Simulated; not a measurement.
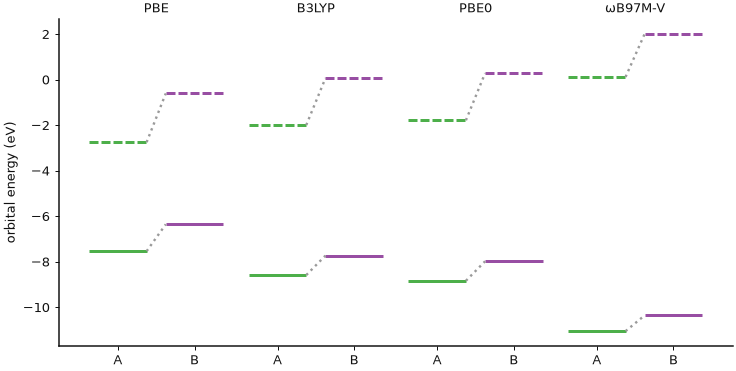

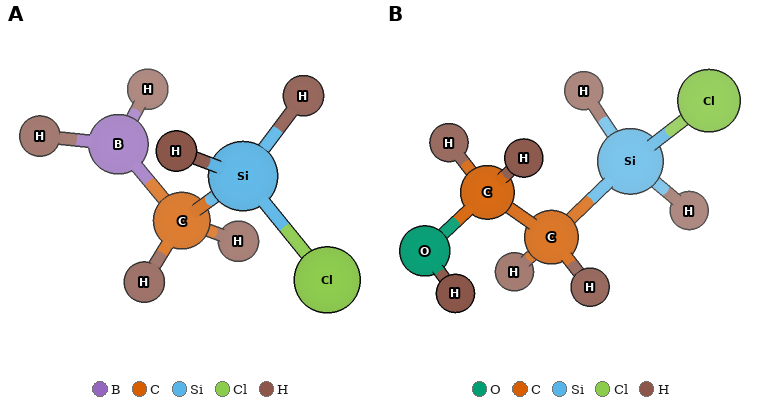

One change: A, CH₆BClSi (SMILES BC[SiH2]Cl), becomes B, C₂H₇ClOSi (SMILES OCC[SiH2]Cl). BH₂ on C is replaced by CH₃O (bound through C). HOMO (solid) and LUMO (dashed) computed in def2-TZVPP at PBE0-D4/def2-TZVP geometries, both minima by their frequencies, gas phase. Empty levels above zero depend strongly on the basis.

### What does the change do to HOMO and LUMO?

PBE: the HOMO rises by 1.18 eV, the LUMO rises by 2.14 eV, and the separation goes from 4.79 to 5.75 eV. B3LYP: the HOMO rises by 0.85 eV, the LUMO rises by 2.06 eV, and the separation goes from 6.59 to 7.79 eV. PBE0: the HOMO rises by 0.86 eV, the LUMO rises by 2.07 eV, and the separation goes from 7.05 to 8.26 eV. ωB97M-V: the HOMO rises by 0.69 eV, the LUMO rises by 1.90 eV, and the separation goes from 11.17 to 12.37 eV.

### Do the functionals agree on the effect?

They agree on the direction for both levels; the HOMO shift lies between 0.69 and 1.18 eV and the LUMO shift between 1.90 and 2.14 eV, while the separations themselves differ by up to 6.6 eV between functionals.

Caveats: one conformer of each flexible molecule.
